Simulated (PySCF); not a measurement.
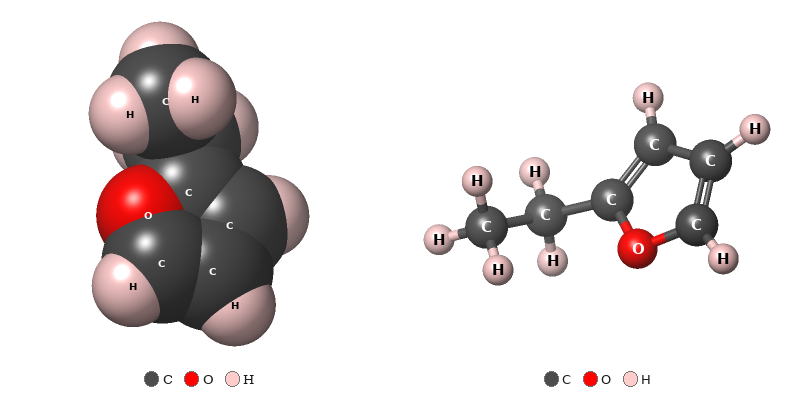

Both panels show the same species.

The geometry was computed by an optimisation with PBE0-D3(BJ)/def2-SVP. No frequency run is at hand to confirm it as a minimum.

Which formula does it have?

Answer. C6H8O, 15 atoms: 6 carbon, 8 hydrogen and 1 oxygen.

Give the symmetry (Schoenflies symbol).

Answer. C1.

Write the SMILES.

Answer. CCc1ccco1

Describe its rings.

Answer. Independent rings (smallest set): 1 of 5 members, 1 of them aromatic.

Count the bonded pairs by element.

Answer. 8 C–H, 5 C–C, 2 C–O.

The PBE0-D3(BJ)/def2-SVP geometry optimisation behind this (15 atoms in its input) took 64 s (wall time) on one thread (processor not recorded).
